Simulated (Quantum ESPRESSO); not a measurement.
# Band gap under strain: 2H-WSTe monolayer

Runs of 2H-WSTe monolayer, by PBE in Quantum ESPRESSO; each point is a run of its own. Spin–orbit coupling is left out.

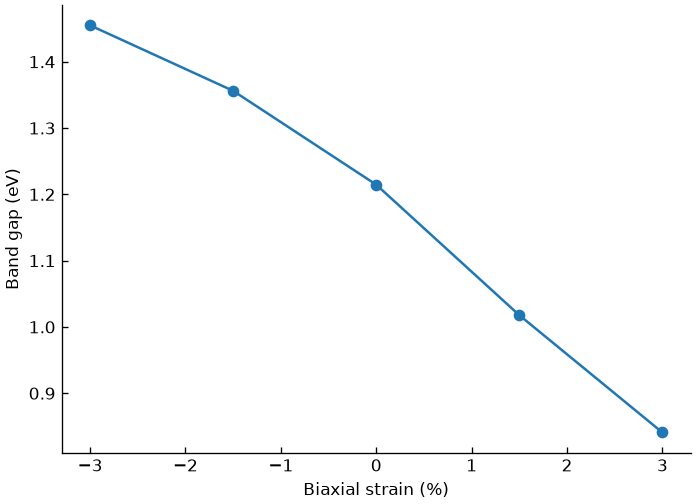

The gap is 1.21 eV in the starting cell, from which the strain counts, 1.45 eV at −3 % and 0.84 eV at +3 %. The gaps are taken between the mesh's k-points, so a finer mesh can make them a little smaller.

```
Biaxial strain (%)  Band gap (eV)
                −3           1.45
              −1.5           1.36
                 0           1.21
               1.5           1.02
                 3          0.841
```

Values given without a source come from calculations.

The run (Quantum ESPRESSO, whole script of 5 runs, PBE, TeWS, k-mesh 12×12×1, cutoff 40 Ry) took 4.3 min on 2 MPI ranks of Arm Neoverse V2, shared host.

[This study's Quantum ESPRESSO runs used version 7.5.]
